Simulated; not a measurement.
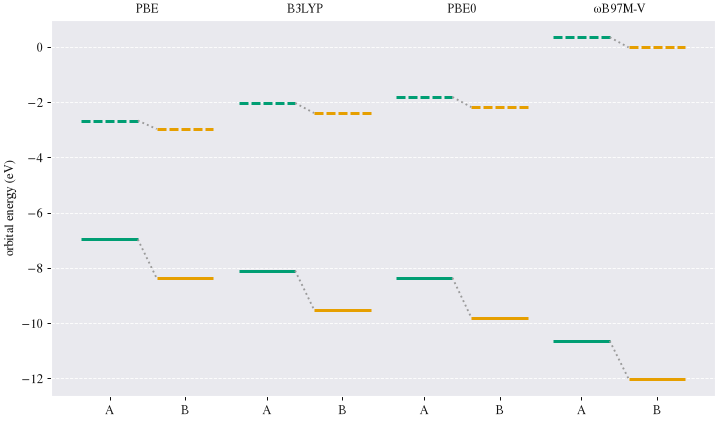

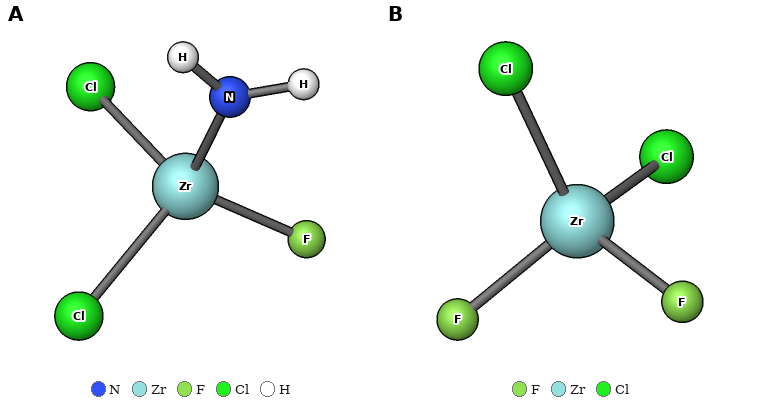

One change: A, ZrNH₂Cl₂F (SMILES [NH2][Zr]([F])([Cl])[Cl]), becomes B, ZrCl₂F₂ (SMILES [F][Zr]([F])([Cl])[Cl]). NH₂ on Zr is replaced by F. HOMO (solid) and LUMO (dashed) computed in def2-TZVPP at PBE0-D4/def2-TZVP geometries, both minima by their frequencies, gas phase. Empty levels above zero depend strongly on the basis.

### What does the change do to HOMO and LUMO?

PBE: the HOMO falls by 1.41 eV, the LUMO falls by 0.31 eV, and the separation goes from 4.30 to 5.40 eV. B3LYP: the HOMO falls by 1.41 eV, the LUMO falls by 0.36 eV, and the separation goes from 6.07 to 7.12 eV. PBE0: the HOMO falls by 1.44 eV, the LUMO falls by 0.37 eV, and the separation goes from 6.55 to 7.62 eV. ωB97M-V: the HOMO falls by 1.38 eV, the LUMO falls by 0.37 eV, and the separation goes from 11.00 to 12.00 eV.

### Do the functionals agree on the effect?

They agree on the direction for both levels; the HOMO shift lies between −1.44 and −1.38 eV and the LUMO shift between −0.37 and −0.31 eV, while the separations themselves differ by up to 6.7 eV between functionals.

Caveats: core potentials past krypton.
